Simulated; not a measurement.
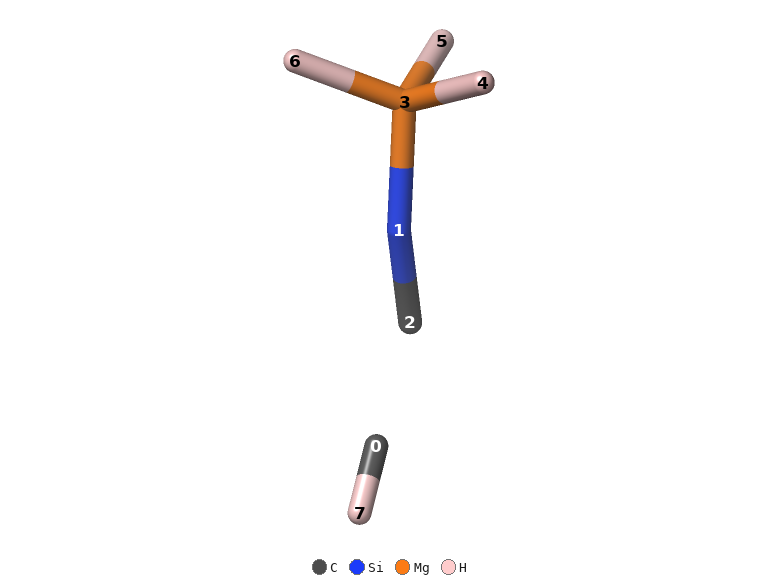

Starting geometry of the run. Atoms are numbered from 0, in the order of the input.

The calculation was set up as follows.

```yaml
crystal:
  periodic: [false, false, false]
  atoms:
    - {symbol: C, position_ang: [-1.142569, -2.364881, 1.485478]}
    - {symbol: Si, position_ang: [0.097762, 0.110824, 0.123169]}
    - {symbol: C, position_ang: [-0.052271, -0.659838, 1.579636]}
    - {symbol: Mg, position_ang: [0.695183, 1.477052, -1.008878]}
    - {symbol: H, position_ang: [-0.642621, 2.292524, -1.718587]}
    - {symbol: H, position_ang: [1.613575, 2.595357, -0.079175]}
    - {symbol: H, position_ang: [1.685087, 0.828597, -2.257076]}
    - {symbol: H, position_ang: [-1.704422, -3.263687, 1.493791]}
basis:
  gaussian: {orbitals: def2-SVP}
hamiltonian: {xc: pbe, dispersion: d4}
relax: {f_tol: 0.03, max_steps: 250}
```

Command:

```sh
dft run in.yaml --threads 2 --pin off --events-out ev --progress --plain --max-ram 4352MiB
```

Result (its end):

```
mean field -15442.34235136 eV, -567.4956142169 hartree, gradient 1.2e-5 eV, S^2 0.000000; 1 other end points of the search recorded, 0 dependent functions left out
the calculation of the forces begins
reference -15442.34240379 eV, -567.4956161437 hartree; 21, 21 occupied and 63, 63 virtual orbitals, 923 factors
Total energy: -15442.49723206 eV, -567.5013059776 hartree
Atom 0 at    -0.951156    -1.779915     0.883718 Å, force    -0.005163    -0.003851     0.000258 eV/Å
Atom 1 at     1.008914     0.488710     0.184460 Å, force     0.002136     0.000101     0.001088 eV/Å
Atom 2 at    -0.129428    -0.895146     0.642355 Å, force     0.006233     0.009056    -0.003633 eV/Å
Atom 3 at    -0.253602     1.889072    -1.600858 Å, force    -0.000780    -0.003278     0.002185 eV/Å
Atom 4 at    -1.117487     2.786800    -2.775163 Å, force    -0.001991    -0.001014    -0.000321 eV/Å
Atom 5 at     1.347324     1.228718     1.459083 Å, force     0.000013    -0.001135     0.000730 eV/Å
Atom 6 at     2.303217    -0.135334    -0.286841 Å, force     0.000041    -0.000992     0.000872 eV/Å
Atom 7 at    -1.658058    -2.566957     1.111605 Å, force    -0.000490     0.001113    -0.001178 eV/Å
Dipole moment:    -0.057252     0.080879    -0.094547 e Å
```

The run behind this (8 atoms in its input) took 98 s (wall time) on 2 threads of Intel Xeon Platinum 8175M. The host was shared with other jobs. The program was a development build.
